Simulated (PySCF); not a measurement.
**NMR shielding calculation of CH3NSeSi**

System: CH3NSeSi, SMILES N#C[SiH2][SeH].
Method: GIAO PBE0/pcSseg-1 NMR shielding, non-relativistic, gas phase (PySCF 2.14.0).

The geometry comes from this level: GFN2-xTB. It belongs to a series of runs on one base structure; here: PBE0/pcSseg-1; aux def2-universal-jkfit. Figures and captions count atoms from 1; the log counts them from 0 in places.

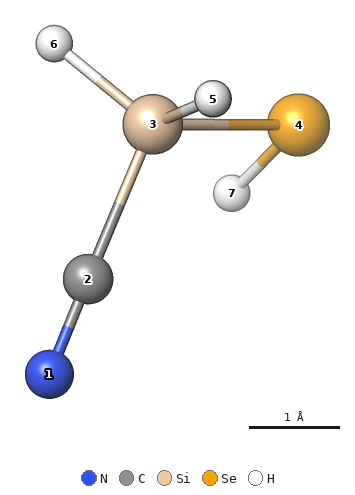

The structure (ball-and-stick view, seen at a tilt; atoms are numbered from 1 in the order of the input). Bond lengths as drawn: C–N 1.14 Å, C–Si 1.87 Å, H–Se 1.44 Å, H–Si 1.46 Å and Se–Si 2.28 Å.

**Key numbers**

| quantity | value |
| --- | --- |
| outcome | converged |
| total energy | −2784.922385 hartree |
| HOMO | −7.60 eV |
| LUMO | −1.16 eV |
| dipole moment | 2.92 D |
| isotropic shielding, N | −99.8 ppm |
| isotropic shielding, C | 64.3 ppm |
| isotropic shielding, Si | 411.8 ppm |
| isotropic shielding, Se | 2234.8 ppm |
| isotropic shielding, H | 26.5 to 31.1 ppm |
| hardware | 1 CPU thread, shared host |
| wall time | 8 s |
| peak memory | 0.49 GiB |

Settings chosen away from the usual ones: PBE0/pcSseg-1; aux def2-universal-jkfit. Spin–orbit coupling is left out, which matters for the heavy atoms.

**Input**
```
{"job": {"kind": "nmr", "xc": "PBE0", "basis": "pcSseg-1", "pop": false, "scf": {"aux": "def2-universal-jkfit"}}, "charge": 0, "multiplicity": 1}
N      2.034319    -1.536702     0.188962
C      1.291404    -0.668619     0.120916
Si     0.057552     0.728526     0.003035
Se    -1.912710    -0.144632    -0.751497
H      0.514407     1.658027    -1.019936
H     -0.087139     1.280933     1.347235
H     -1.894499    -1.312628     0.084207
```

The first line tells a small driver script what to run in PySCF; the rest is the geometry in Å.

Launched with:
```bash
OMP_NUM_THREADS=1 python <driver script> task.json out
```

**Log**
```
final grid: 63320 points
cycle   1  E = -2784.8753472363  dE = -7.097e-01  |g| = 7.365e-01  |ddm| = 2.642e+00
cycle   2  E = -2784.7709226404  dE =  1.044e-01  |g| = 8.457e-01  |ddm| = 8.245e-01
cycle   3  E = -2784.8764880592  dE = -1.056e-01  |g| = 4.660e-01  |ddm| = 7.200e-01
cycle   4  E = -2784.9220937955  dE = -4.561e-02  |g| = 4.368e-02  |ddm| = 2.363e-01
cycle   5  E = -2784.9223621178  dE = -2.683e-04  |g| = 8.652e-03  |ddm| = 3.968e-02
cycle   6  E = -2784.9223833291  dE = -2.121e-05  |g| = 2.387e-03  |ddm| = 1.217e-02
cycle   7  E = -2784.9223848533  dE = -1.524e-06  |g| = 5.194e-04  |ddm| = 2.902e-03
cycle   8  E = -2784.9223849234  dE = -7.010e-08  |g| = 1.257e-04  |ddm| = 7.748e-04
cycle   9  E = -2784.9223849270  dE = -3.567e-09  |g| = 3.892e-05  |ddm| = 1.792e-04
cycle  10  E = -2784.9223849274  dE = -4.161e-10  |g| = 4.403e-06  |ddm| = 4.598e-05
converged SCF energy = -2784.9223849274

GIAO shielding tensors (ppm)
atom      isotropic    diamagn.    paramagn.     s11        s22        s33       span
  0 N      -99.850     337.214    -437.064   -300.068   -284.897    285.416    585.484
  1 C       64.270     262.801    -198.531    -53.386    -43.384    289.582    342.968
  2 Si     411.817     877.801    -465.984    371.940    413.002    450.508     78.567
  3 Se    2234.775    3000.892    -766.117   2012.472   2103.580   2588.273    575.801
  4 H       26.721      27.185      -0.464     23.169     24.330     32.663      9.494
  5 H       26.477      27.390      -0.914     21.923     24.696     32.811     10.888
  6 H       31.082      30.489       0.593     21.039     25.521     46.685     25.646
```

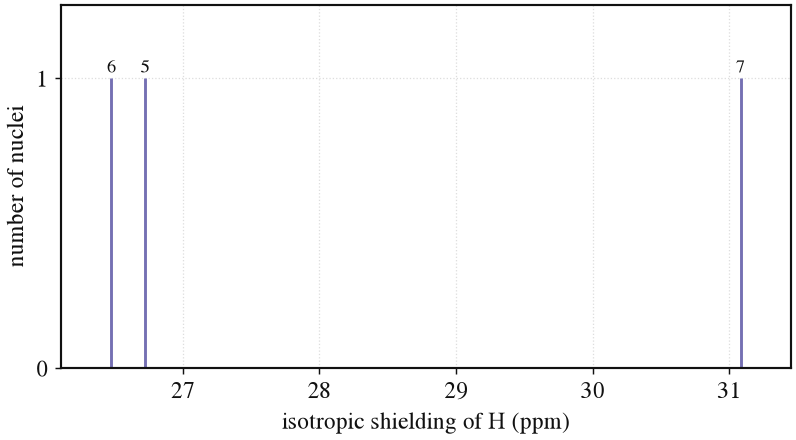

Isotropic shieldings of the hydrogen nuclei in this fixed geometry, labelled by atom number; shielding grows to the right, so chemical shift grows to the left. The least shielded is H6 (26.5 ppm), the most shielded H7 (31.1 ppm).

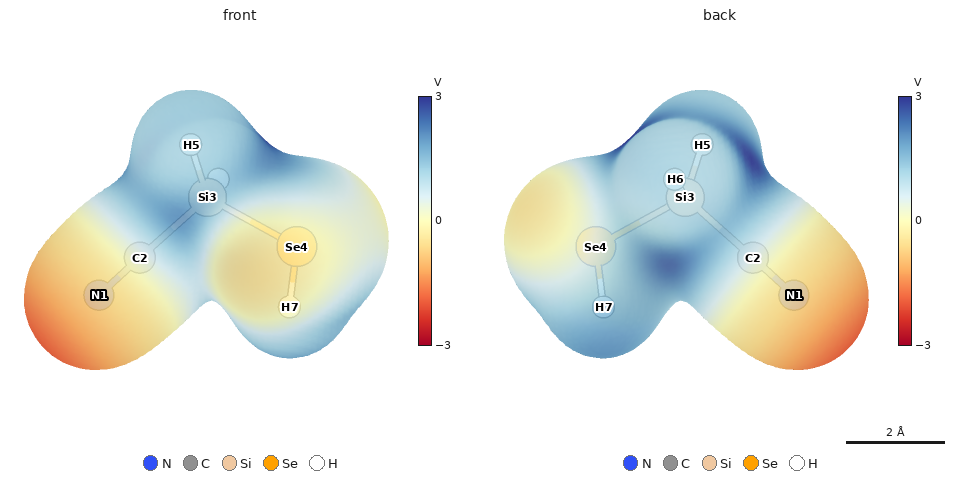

The molecular electrostatic potential painted on the density surface at 0.004 e/bohr³, seen face on and from behind; red is negative and blue positive. A positive charge is drawn to the negative regions and a negative charge to the positive ones. Its dipole moment is 2.92 D.

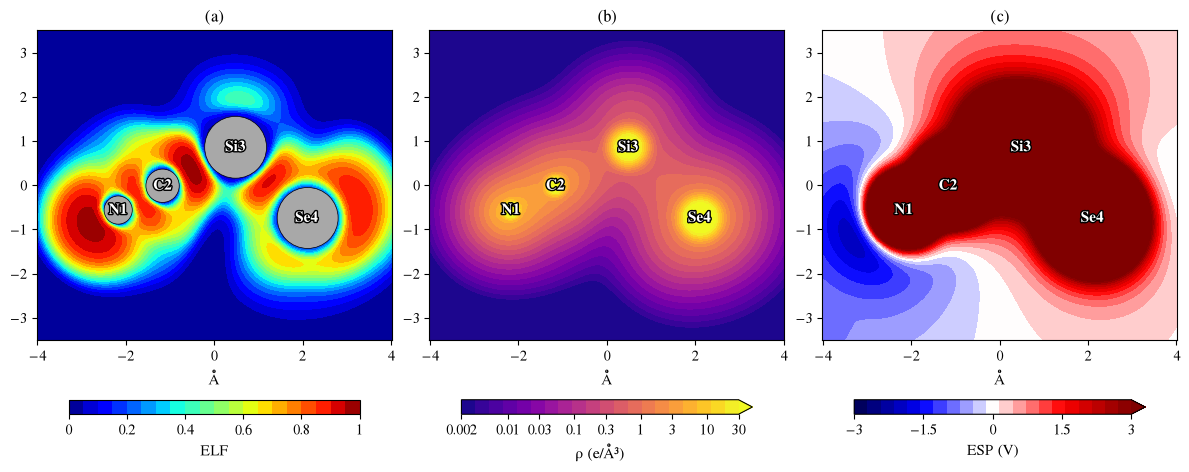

(a) electron localisation function; (b) electron density; (c) electrostatic potential on the plane of atoms C2, Si3 and Se4. Grey discs, where drawn, cover atomic cores. C–N (1.14 Å): ρ at the midpoint is about 3.6 e/Å³; the ELF peaks at about 0.85 between the atoms (a double or triple bond). Si–Se (2.28 Å): ρ is about 0.72 e/Å³ halfway, with its minimum of 0.6 e/Å³ about 0.8 Å from Si; the ELF peaks at about 0.90 between the atoms (a covalent bond).

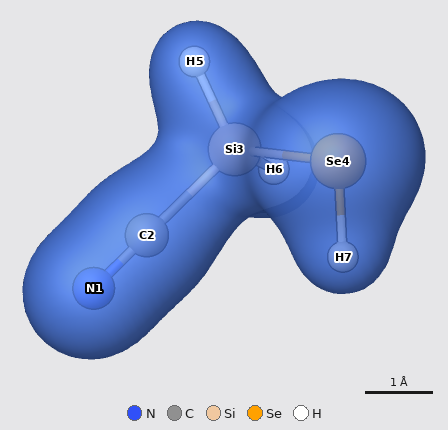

Isosurface of the electron density at 0.2 e/Å³ (blue), seen at a tilt. At this value the surface is in one piece. On the grid the lowest density along these lines, outside the cores, is 3.4 e/Å³ (C–N, 1.14 Å), 0.73 e/Å³ (C–Si, 1.87 Å), 0.6 e/Å³ (Si–Se, 2.28 Å) and 1.2 e/Å³ (Se–H, 1.44 Å).

Hardware: one thread of Arm Neoverse V1. The machine was shared with other jobs.
